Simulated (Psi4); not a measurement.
Run report: Si₃NH₉, single-point calculation

Si₃NH₉, computed with wB97X-D/def2-TZVPD, RKS (Psi4 1.11).

The geometry comes from this level: PBE0-D4/def2-TZVP.

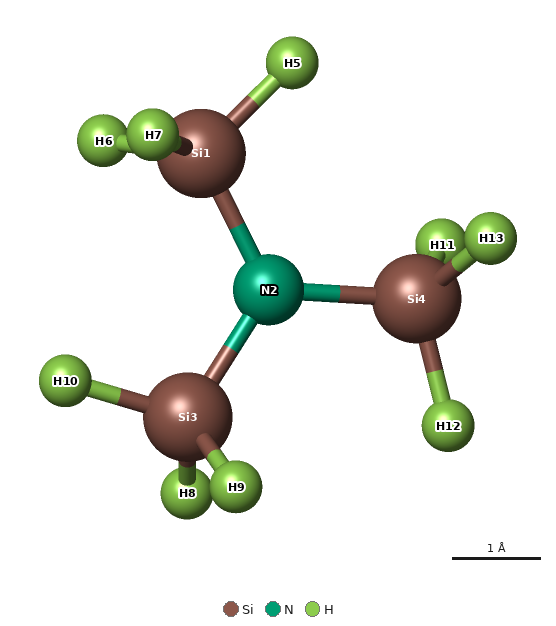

**Figure 1.** The input geometry (ball-and-stick view, seen at a tilt; atoms are numbered from 1 in the order of the input). Bond lengths as drawn: H–Si 1.49 Å and N–Si 1.74 Å.

**Input (calc.in)**
```
memory 1.6 GB

molecule geom {
  0 1
  Si    -0.98161824     2.72258512    -1.54173306
  N     -0.00130391    -0.00017008     0.00066140
  Si     1.48317045     0.21176271     2.91694345
  Si    -0.50189236    -2.93457460    -1.37471906
  H     -2.16961346     1.92614115    -3.96220766
  H     -2.85868320     4.14930945    -0.01358713
  H      1.18268510     4.42859207    -2.08888436
  H      0.03811578    -1.14834877     4.90593689
  H      4.07825574    -0.86139386     2.82865545
  H      1.63038011     2.94013039     3.57951923
  H     -3.23857484    -3.42707502    -1.77689058
  H      0.53972468    -4.86625264     0.38257505
  H      0.79933525    -3.14070592    -3.85630741
  units au
  symmetry c1
}

set {
  basis def2-TZVPD
  puream true
  scf_type df
  dft_radial_points 35
  dft_spherical_points 110
}

e_tot, wfn = energy('wb97x-d', return_wfn=True)
```

Machine: 1 thread of Intel Xeon (Granite Rapids), 64 GiB of memory available, shared host.

Launched with:
```bash
psi4 calc.in calc.out -n 1
```

**The program's output**
```
Psi4 1.11 release

   => Loading Basis Set <=

    Name: DEF2-TZVPD
    Role: ORBITAL
    Keyword: BASIS

   => WB97X-D: Empirical Dispersion <=

    Chai and Head-Gordon Dispersion Correction

        s6 =       1.000000

         ---------------------------------------------------------
                                   SCF
                              RKS Reference
                        1 Threads,   1525 MiB Core
         ---------------------------------------------------------

  ==> Geometry <==

    Molecular point group: c1
    Full point group: C1

    Geometry (in Bohr), charge = 0, multiplicity = 1:

       Center              X                  Y                   Z               Mass
    ------------   -----------------  -----------------  -----------------  -----------------
         SI          -0.981373976657     2.722662930114    -1.541936862136    27.976926534650
         N           -0.001059646657    -0.000092269886     0.000457597864    14.003074004430
         SI           1.483414713343     0.211840520114     2.916739647864    27.976926534650
         SI          -0.501648096657    -2.934496789886    -1.374922862136    27.976926534650
         H           -2.169369196657     1.926218960114    -3.962411462136     1.007825032230
         H           -2.858438936657     4.149387260114    -0.013790932136     1.007825032230
         H            1.182929363343     4.428669880114    -2.089088162136     1.007825032230
         H            0.038360043343    -1.148270959886     4.905733087864     1.007825032230
         H            4.078500003343    -0.861316049886     2.828451647864     1.007825032230
         H            1.630624373343     2.940208200114     3.579315427864     1.007825032230
         H           -3.238330576657    -3.426997209886    -1.777094382136     1.007825032230
         H            0.539968943343    -4.866174829886     0.382371247864     1.007825032230
         H            0.799579513343    -3.140628109886    -3.856511212136     1.007825032230

  Running in c1 symmetry.

  Rotational constants: A =      0.10378  B =      0.10377  C =      0.05485 [cm^-1]
  Rotational constants: A =   3111.11123  B =   3110.82941  C =   1644.24848 [MHz]
  Nuclear repulsion =  292.486262596805659

  Charge       = 0
  Multiplicity = 1
  Electrons    = 58
  Nalpha       = 29
  Nbeta        = 29

  ==> Algorithm <==

  SCF Algorithm Type is DF.
  DIIS enabled.
  MOM disabled.
  Fractional occupation disabled.
  Guess Type is SAD.
  Energy threshold   = 1.00e-06
  Density threshold  = 1.00e-06
  Integral threshold = 1.00e-12

  ==> Primary Basis <==

  Basis Set: DEF2-TZVPD
    Blend: DEF2-TZVPD
    Number of shells: 103
    Number of basis functions: 247
    Number of Cartesian functions: 271
    Spherical Harmonics?: true
    Max angular momentum: 3

  ==> DFT Potential <==

   => LibXC <=

    Version 7.1.2

   => Composite Functional: WB97X-D <=

    wB97X-D Hyb-GGA Exchange-Correlation Functional

    Deriv               =              1
    GGA                 =           TRUE
    Meta                =          FALSE

    Exchange Hybrid     =           TRUE
    MP2 Hybrid          =          FALSE

   => Exchange-Correlation Functionals <=

    1.0000   wB97X-D range-separated functional

   => Exact (HF) Exchange <=

    0.7780            HF,LR [omega = 0.2000]
    0.2220               HF

   => LibXC Density Thresholds  <==

    XC_HYB_GGA_XC_WB97X_D:  1.00E-14

   => Molecular Quadrature <=

    Radial Scheme          =       TREUTLER
    Pruning Scheme         =           NONE
    Nuclear Scheme         =       TREUTLER

    Blocking Scheme        =         OCTREE
    BS radius alpha        =              1
    Pruning alpha          =              1
    Radial Points          =             35
    Spherical Points       =            110
    Total Points           =          48503
    Total Blocks           =            457
    Max Points             =            253
    Max Functions          =            240
    Weights Tolerance      =       1.00E-15

   => Loading Basis Set <=

    Name: (DEF2-TZVPD AUX)
    Role: JKFIT
    Keyword: DF_BASIS_SCF

  ==> Integral Setup <==

  DFHelper Memory: AOs need 0.844 GiB; user supplied 0.844 GiB.
  SCF_SUBTYPE=INCORE selected. In-core MEM_DF algorithm will be used.
  Using in-core AOs.

  ==> MemDFJK: Density-Fitted J/K Matrices <==

    J tasked:                   Yes
    K tasked:                   Yes
    wK tasked:                  Yes
    Omega:                2.000E-01
    Memory [MiB]:               864
    Algorithm:                 Core
    Schwarz Cutoff:           1E-12
    Mask sparsity (%):       2.5045
    Fitting Condition:        1E-10

   => Auxiliary Basis Set <=

  Basis Set: (DEF2-TZVPD AUX)
    Blend: DEF2-UNIVERSAL-JKFIT
    Number of shells: 193
    Number of basis functions: 623
    Number of Cartesian functions: 738
    Spherical Harmonics?: true
    Max angular momentum: 4

  Cached 50.1% of DFT collocation blocks in 0.142 [GiB].

  Minimum eigenvalue in the overlap matrix is 4.5136693448E-05.
  Reciprocal condition number of the overlap matrix is 3.9446551177E-06.
    Using symmetric orthogonalization.

  ==> Pre-Iterations <==

  SCF Guess: Superposition of Atomic Densities via on-the-fly atomic UHF (no occupation information).

   -------------------------
    Irrep   Nso     Nmo
   -------------------------
     A        247     247
   -------------------------
    Total     247     247
   -------------------------

  ==> Iterations <==

                           Total Energy        Delta E     RMS |[F,P]|

   @DF-RKS iter SAD:  -928.15275406426940   -9.28153e+02   0.00000e+00
   @DF-RKS iter   1:  -928.48214526142408   -3.29391e-01   3.27362e-03 DIIS/ADIIS
   @DF-RKS iter   2:  -928.37178539736988    1.10360e-01   3.57278e-03 DIIS/ADIIS
   @DF-RKS iter   3:  -928.72497577703734   -3.53190e-01   4.58450e-04 DIIS/ADIIS
   @DF-RKS iter   4:  -928.72962609292142   -4.65032e-03   7.88895e-05 DIIS
   @DF-RKS iter   5:  -928.72984078802574   -2.14695e-04   1.20699e-05 DIIS
   @DF-RKS iter   6:  -928.72985221356191   -1.14255e-05   2.28012e-06 DIIS
   @DF-RKS iter   7:  -928.72985271623281   -5.02671e-07   5.47922e-07 DIIS
  Energy and wave function converged.

  ==> Post-Iterations <==

   Electrons on quadrature grid:
      Ntotal   =   57.9982400929 ; deviation = -1.760e-03

    Orbital Energies [Eh]
    ---------------------

    Doubly Occupied:

       1A    -66.270187     2A    -66.270138     3A    -66.270116
       4A    -14.421932     5A     -5.401021     6A     -5.400956
       7A     -5.400952     8A     -3.745653     9A     -3.745606
      10A     -3.745554    11A     -3.744725    12A     -3.744666
      13A     -3.744652    14A     -3.744352    15A     -3.744334
      16A     -3.744248    17A     -0.945813    18A     -0.655676
      19A     -0.655627    20A     -0.592449    21A     -0.492382
      22A     -0.492351    23A     -0.483449    24A     -0.431431
      25A     -0.431336    26A     -0.426157    27A     -0.426071
      28A     -0.416343    29A     -0.350839

    Virtual:

      30A      0.044384    31A      0.051792    32A      0.071707
      33A      0.071740    34A      0.083319    35A      0.090801
      36A      0.090855    37A      0.101570    38A      0.101652
      39A      0.118991    40A      0.119038    41A      0.127864
      42A      0.139248    43A      0.139311    44A      0.146101
      45A      0.146147    46A      0.159402    47A      0.161859
      48A      0.163617    49A      0.184294    50A      0.204040
      51A      0.204089    52A      0.215058    53A      0.219887
      54A      0.219930    55A      0.220909    56A      0.221004
      57A      0.233093    58A      0.245289    59A      0.245354
      60A      0.253760    61A      0.267272    62A      0.267349
      63A      0.270214    64A      0.277692    65A      0.282885
      66A      0.282983    67A      0.292662    68A      0.292781
      69A      0.304409    70A      0.304439    71A      0.318947
      72A      0.353638    73A      0.353665    74A      0.368170
      75A      0.372220    76A      0.375158    77A      0.375253
      78A      0.385109    79A      0.385996    80A      0.386039
      81A      0.407597    82A      0.407764    83A      0.410900
      84A      0.433596    85A      0.434982    86A      0.435007
      87A      0.444456    88A      0.467023    89A      0.482496
      90A      0.482644    91A      0.491725    92A      0.495858
      93A      0.495977    94A      0.504116    95A      0.512841
      96A      0.512941    97A      0.529422    98A      0.529563
      99A      0.548726   100A      0.556545   101A      0.556569
     102A      0.560991   103A      0.569901   104A      0.570029
     105A      0.596390   106A      0.596545   107A      0.612224
     108A      0.620022   109A      0.627561   110A      0.627865
     111A      0.639424   112A      0.692518   113A      0.692618
     114A      0.692668   115A      0.724288   116A      0.728951
     117A      0.728975   118A      0.762019   119A      0.762165
     120A      0.774740   121A      0.777070   122A      0.815166
     123A      0.815235   124A      0.868479   125A      0.870750
     126A      0.891482   127A      0.891707   128A      0.917374
     129A      0.917500   130A      0.989892   131A      1.037899
     132A      1.038060   133A      1.050249   134A      1.082118
     135A      1.082185   136A      1.119118   137A      1.119391
     138A      1.147793   139A      1.148016   140A      1.196608
     141A      1.207327   142A      1.212657   143A      1.221372
     144A      1.221447   145A      1.259340   146A      1.259584
     147A      1.261799   148A      1.261920   149A      1.272601
     150A      1.301811   151A      1.303722   152A      1.318822
     153A      1.319041   154A      1.340182   155A      1.340400
     156A      1.347171   157A      1.405505   158A      1.405767
     159A      1.412261   160A      1.461002   161A      1.461391
     162A      1.512006   163A      1.539922   164A      1.540107
     165A      1.568087   166A      1.605071   167A      1.605246
     168A      1.626315   169A      1.627911   170A      1.677668
     171A      1.678141   172A      1.779375   173A      1.793554
     174A      1.793584   175A      1.885035   176A      1.885572
     177A      1.892205   178A      1.955551   179A      1.955864
     180A      1.956256   181A      2.001294   182A      2.001571
     183A      2.012224   184A      2.032200   185A      2.054665
     186A      2.054909   187A      2.129532   188A      2.140980
     189A      2.141232   190A      2.161646   191A      2.162020
     192A      2.164039   193A      2.164218   194A      2.164862
     195A      2.173343   196A      2.205132   197A      2.259317
     198A      2.259463   199A      2.283577   200A      2.283657
     201A      2.517216   202A      2.591888   203A      2.600944
     204A      2.601172   205A      2.653326   206A      2.653717
     207A      2.658444   208A      2.678822   209A      2.689468
     210A      2.689979   211A      2.946593   212A      2.979547
     213A      2.980063   214A      3.012229   215A      3.064146
     216A      3.064808   217A      3.083369   218A      3.083842
     219A      3.169011   220A      3.181810   221A      3.238138
     222A      3.238651   223A      4.238573   224A      4.239002
     225A      4.281205   226A      4.283705   227A      4.290117
     228A      4.415497   229A      4.449442   230A      5.030416
     231A      5.031933   232A      5.141088   233A      5.380588
     234A      5.383804   235A      6.404913   236A      6.447818
     237A      6.447996   238A      6.477457   239A      6.545520
     240A      6.545560   241A      6.838800   242A      6.838827
     243A      6.875108   244A     11.520949   245A     11.520992
     246A     11.536116   247A     32.471076

    Final Occupation by Irrep:
              A
    DOCC [    29 ]
    NA   [    29 ]
    NB   [    29 ]

  @DF-RKS Final Energy:  -928.72985271623281

   => Energetics <=

    Nuclear Repulsion Energy =            292.4862625968056591
    One-Electron Energy =               -1866.6300773541772742
    Two-Electron Energy =                 697.8764387118197874
    DFT Exchange-Correlation Energy =     -52.4559530318510383
    Empirical Dispersion Energy =          -0.0065236388298702
    VV10 Nonlocal Energy =                  0.0000000000000000
    Total Energy =                       -928.7298527162328128

Computation Completed

Properties will be evaluated at   0.000000,   0.000000,   0.000000 [a0]

Properties computed using the SCF density matrix

 Multipole Moments:

 ------------------------------------------------------------------------------------
     Multipole            Electronic (a.u.)      Nuclear  (a.u.)        Total (a.u.)
 ------------------------------------------------------------------------------------

 L = 1.  Multiply by 2.5417464519 to convert [e a0] to [Debye]
 Dipole X            :         -0.0020889            0.0019030           -0.0001860
 Dipole Y            :         -0.0033212            0.0005445           -0.0027767
 Dipole Z            :          0.0006157           -0.0015026           -0.0008869
 Magnitude           :                                                    0.0029208

 ------------------------------------------------------------------------------------

	total time  =         10 seconds =       0.17 minutes

    Psi4 run time: 0:00:10.51
```

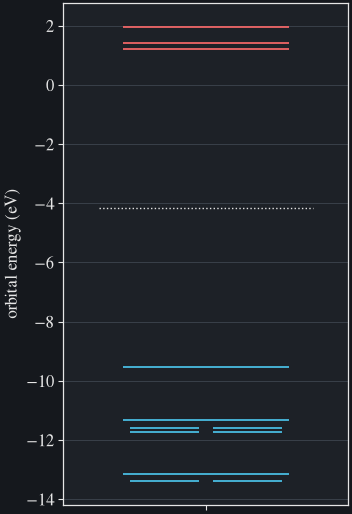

**Figure 2.** Orbital energies near the frontier; the dotted line parts filled from empty levels, and levels within 0.02 eV of each other stand side by side. Highest filled −9.55 eV, lowest empty 1.21 eV, 10.76 eV apart.

**Results in brief**

- outcome: converged
- total energy: −928.729853 hartree
- dispersion energy: −0.006524 hartree
- basis functions: 247
- HOMO: −9.55 eV
- LUMO: 1.21 eV
- dipole moment: 0.01 D
- wall time: 11 s
- peak memory: 1.3 GiB
